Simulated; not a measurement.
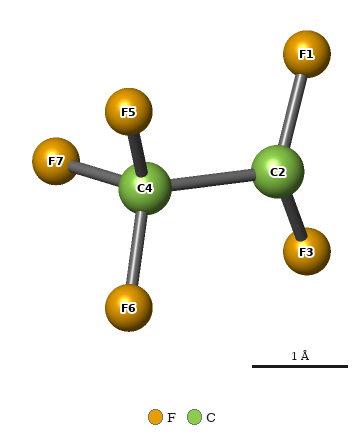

*The structure as given in the input (ball-and-stick view, seen at a tilt; atoms are numbered from 1 in the order of the input).*

## Energy and gradient calculation of C₂F₅

- system: C₂F₅, multiplicity 2, SMILES F[C](F)C(F)(F)F
- method: PBE0-DH/DZP (Dunning-Hay), UKS

The geometry comes from this level: PBE0-D4/def2-TZVP. Figures and captions count atoms from 1; the log counts them from 0 in places.

Input
```yaml
crystal:
  periodic: [false, false, false]
  atoms:
    - {symbol: F, position_ang: [1.561030, -0.846020, 0.512950]}
    - {symbol: C, position_ang: [0.322010, -0.468420, 0.723150]}
    - {symbol: F, position_ang: [-0.464130, -1.481230, 1.002660]}
    - {symbol: C, position_ang: [-0.228340, 0.480800, -0.320510]}
    - {symbol: F, position_ang: [0.577960, 1.527090, -0.444820]}
    - {symbol: F, position_ang: [-1.434800, 0.896110, 0.043240]}
    - {symbol: F, position_ang: [-0.333720, -0.108340, -1.516660]}
basis:
  gaussian:
    orbitals: DZP__Dunning-Hay_.json
accuracy: low
output:
  forces: true
hamiltonian:
  xc: {name: PBE0-DH}
magnetization:
  spin_polarized: true
  initial_magnetization: 1
```

Machine: 1 thread of Arm Neoverse V2, 24 GiB of memory available, shared host.

Launched with:
```bash
dft run molecule.yaml --threads 1 --pin off --max-ram 3480MiB --events-out events.jsonl --progress --plain --runs-dir runs
```

The program's output
```
Functional definition: PBE0-DH
  name "PBE0-DH"
  parameter a = 1/2
  parameter c = 1/8
  exchange = (1 - a)*pbe_x + a*exact_x
  correlation = (1 - c)*pbe_c + c*(mp2_os + mp2_ss)
985 factors; integrals over basis functions are off by at most 1.1e-3 eV
mean field evaluation 1: about -15636.0744 eV, gradient 2.9e1 eV
mean field evaluation 2: about -15636.1565 eV, gradient 2.9e1 eV
mean field evaluation 4: about -15639.0726 eV, gradient 2.0e0 eV
mean field evaluation 8: about -15639.1065 eV, gradient 4.2e-1 eV
mean field evaluation 16: about -15639.1078 eV, gradient 4.8e-4 eV
mean field -15639.10778974 eV, -574.7266107048 hartree, gradient 2.8e-6 eV, S^2 0.753580; 0 other end points of the search recorded, 0 dependent functions left out
7 core orbitals not correlated: weight in the atoms' cores, before any rotation towards them, 1.000 or more for the frozen orbitals, at most 0.000 for the correlated occupied ones
reference -15639.10779895 eV, -574.7266110434 hartree; 22, 21 occupied and 76, 77 virtual orbitals, 985 factors
second order -35.06996259 eV of doubles, -0.00000000 eV of singles
the calculation of the forces begins
Total energy: -15643.49154427 eV, -574.8877107126 hartree
Atom 0 at     1.561030    -0.846020     0.512950 Å, force     0.092186    -0.010627    -0.073854 eV/Å
Atom 1 at     0.322010    -0.468420     0.723150 Å, force    -0.033176     0.182948     0.097229 eV/Å
Atom 2 at    -0.464130    -1.481230     1.002660 Å, force    -0.092158    -0.069045    -0.028540 eV/Å
Atom 3 at    -0.228340     0.480800    -0.320510 Å, force    -0.010483    -0.073137    -0.134830 eV/Å
Atom 4 at     0.577960     1.527090    -0.444820 Å, force    -0.035493    -0.056331     0.029528 eV/Å
Atom 5 at    -1.434800     0.896110     0.043240 Å, force     0.068216    -0.022699     0.003460 eV/Å
Atom 6 at    -0.333720    -0.108340    -1.516660 Å, force     0.010908     0.048891     0.107008 eV/Å
Dipole moment:     0.029393    -0.014974     0.101587 e Å
```

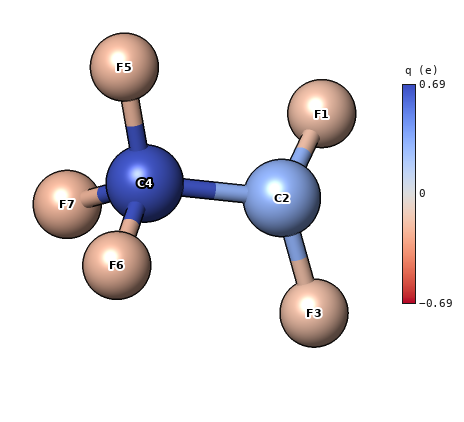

*Mulliken charges, as the colour of each atom (ball-and-stick view, seen at a tilt; atoms are numbered from 1 in the order of the input).*

By element: F −0.21 to −0.18 and C +0.31 to +0.65 e.

Results in brief

- outcome: converged
- total energy: −574.887711 hartree
- SCF energy: −574.726611 hartree
- basis functions: 105
- largest force: 0.210 eV/Å
- ⟨S²⟩: 0.754
- SCF solution under orbital rotations: stable
- dipole moment: 0.51 D
- wall time: 22 s
- peak memory: 0.38 GiB

Notes

The input asks for low accuracy.
